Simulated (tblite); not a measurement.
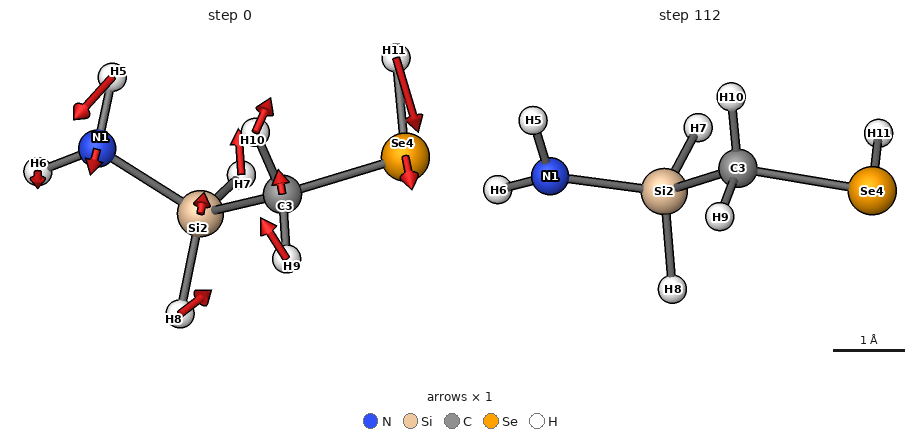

The structure of CH$_{7}$NSeSi before (left) and after (right) a relaxation, at one scale. The red arrows give the displacements, at their true length.

The picture is a ball-and-stick view, seen at a tilt.

Level of theory: GFN2-xTB geometry optimisation, gas phase in tblite. 

Describe what moved and what it gained.

H11 moves most after the best rigid fit: 1.16 Å. Largest moves by element: H 1.16 Å, Se 0.58 Å, N 0.41 Å, C 0.38 Å, Si 0.34 Å. Among the contacts that change: Se4–H11 1.525 → 1.447 Å, N1–Si2 1.780 → 1.720 Å, N1–H5 1.047 → 1.007 Å, C3–H10 1.120 → 1.090 Å. Bond angles that change, for instance: Si2–N1–H5 107.7° → 119.9°, C3–Se4–H11 107.6° → 96.1°, N1–Si2–H7 108.7° → 116.7°. Groups turn about Si2–C3 by about 45°, N1–Si2 by about 25°, C3–Se4 by about 25°. The energy falls by 11.0 kcal/mol in 112 geometry steps.

Time and hardware: the GFN2-xTB geometry optimisation behind this (11 atoms in its input) took 0.87 s of wall time on one thread of Arm Neoverse N1, with a peak memory of 0.18 GiB. The host was shared with other jobs.
